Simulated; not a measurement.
## EuBi: single-point calculation (part 1 of 3)

- system: EuBi (P-6m2, 4 atoms in the cell)
- method: DFT PBE+U, scalar-relativistic, plane waves, PAW, Ueff = 6 eV on Eu f, spin-polarised

The structure was built on a prototype by a generator; it need not be a known phase. It belongs to a series of runs on one base structure; here: coarse mesh, to find the state of the open shells. Figures and captions count atoms from 1; the log counts them from 0 in places.

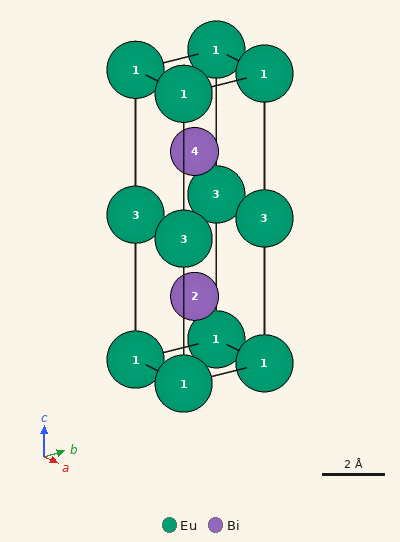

Figure 1. The structure (spheres-only view of the cell of the calculation, seen slightly off an axis; atoms are numbered from 1 in the order of the input). An atom can appear more than once, as a periodic image.

**The input**
```yaml
crystal:
  lattice:
    - [4.2310816794, 0.0, 0.0]
    - [-2.1155408397, 3.6642242199, 0.0]
    - [0.0, 0.0, 9.5977496416]
  atoms:
    - { symbol: Eu, position: [1.0, 0.0, 0.0], spin: 6.0 }
    - { symbol: Bi, position: [0.6666666667, 0.3333333333, 0.25] }
    - { symbol: Eu, position: [1.0, 0.0, 0.5], spin: -6.0 }
    - { symbol: Bi, position: [0.6666666667, 0.3333333333, 0.75] }
basis:
  ecutwfc: 420
  ecutrho_ratio: 4
kpoints:
  mp_grid: { grid: [4, 4, 2] }
hamiltonian:
  xc: pbe
  hubbard: { sites: [{ species: Eu, l: f, u_eff: 6.0 }] }
scf:
  occupations: { method: gaussian, width: 0.05 }
output:
  forces: true
  stress: true
  eigenvalues: true
  populations: true
  hubbard: { sites: [{ species: Eu, l: f }] }
  write_density: true
  write_potential: true
  elf: true
  volumetric_format: npy
magnetization:
  spin_polarized: true
```

Launched with:
```bash
dft run input.yaml --threads 2 --pin off --max-ram 2662MiB --backend cpu --events-out ev --progress --plain --runs-dir out
```

**What the program printed**
```
Eu: projections on atomic orbitals take those of the free atom [Kr 4d10] 4f7 5s2 5p6 5d0 6s2, of charge +0.00 (hamiltonian.pseudopotentials.projection_atoms); the dataset's partial waves leave at most 1.0e-3 of an orbital's norm unspanned inside its sphere
Bi: projections on atomic orbitals take those of the free atom [Xe 4f14] 5d10 6s2 6p3, of charge +0.00 (hamiltonian.pseudopotentials.projection_atoms); the dataset's partial waves leave at most 4.7e-5 of an orbital's norm unspanned inside its sphere
Engine: dft, x86_64-unknown-linux-gnu
Pseudopotentials: kind: paw
Pseudopotential: Eu, paw, valence charge 17, recommended cutoff 420 eV (normal), Eu.paw
Pseudopotential: Bi, paw, valence charge 15, recommended cutoff 420 eV (normal), Bi.paw
Functional definition: PBE
  parameter kappa = 0.804
  parameter beta = 0.06672455060314922
  exchange = pbe_x(kappa = kappa, mu = beta*pi^2/3)
  correlation = pbe_c(beta = beta)
Crystal: 4 atoms, lattice volume = 148.800 Å³
Basis set: ecut = 420 eV, 2895 PW (Γ), exchange–correlation on 60×60×144 points (8 copies of the dense FFT grid, shifted against one another)
Bands: 48, of which v1, the nominal top of the filled ones, is band 32 counted from 1 (31 counted from 0)
Symmetry: 12 space group operations
Space group: P-6m2 (ITA 187), of the structure as read, at distance tolerance 5.3e-5 Å
Magnetic group: BNS 187.214 (UNI 1444), of the structure as read, at distance tolerance 5.3e-5 Å
k-points: 8 of 32 (time reversal used)
Non-local potential: Eu, projectors of the file, l = 0: 3, l = 1: 2, l = 2: 2, l = 3: 3
Non-local potential: Bi, projectors of the file, l = 0: 2, l = 1: 2, l = 2: 2, l = 3: 2
PAW form: soft (Blöchl's): semilocal exchange-correlation on the pseudo side does not see the compensation charge
PAW one-centre angular grid: Eu, 590 points (default); XC on 64 Gauss nodes
PAW one-centre angular grid: Bi, 590 points (default); XC on 64 Gauss nodes
Initial density: superposition of atomic densities (chi_scale 0.1, normalization cell)
Starting magnetic order: antiferromagnet; a translation exchanges its spin sublattices: spin-degenerate at every k-point
Initial wavefunctions: pseudopotential atomic-orbital guess
Functional: x = pbe(κ = 0.804, μ = 0.2195149727645171), c = pbe(β = 0.06672455060314922)
```

The PBE+U single point behind this (4 atoms in its input) took 3 min on 2 threads of AMD EPYC 7R43 (Zen 3), with a peak memory of 0.54 GiB. The host was shared, and the program was a development build.
